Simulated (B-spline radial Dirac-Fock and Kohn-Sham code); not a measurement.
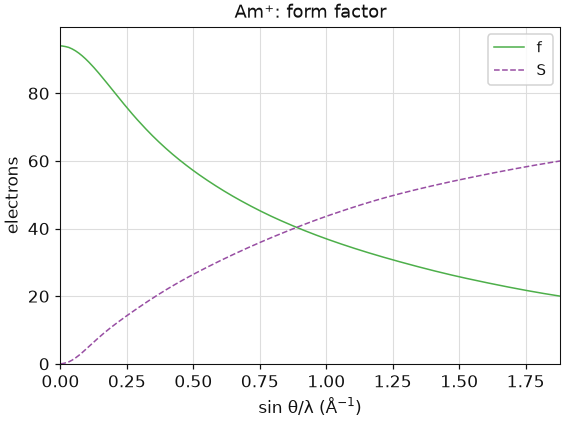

**Figure.** The X-ray form factor f and the incoherent scattering function S against sin θ/λ. Species: americium in charge state +1 (Am⁺) ([Rn] 5f8), which is not the ground configuration. The calculation used the spherical Dirac–Fock density (average of configuration), S by Waller and Hartree (a radial B-spline solver).

f starts at 94, the number of electrons, falls to half near sin θ/λ = 0.71 Å⁻¹, and is 54.9 at sin θ/λ = 0.54 Å⁻¹ and 36.7 at sin θ/λ = 1.01 Å⁻¹. S rises from 0 to 28.1 at sin θ/λ = 0.54 Å⁻¹ and tends to 94. The initial fall is set by Σ⟨r²⟩ = 63.8 bohr².
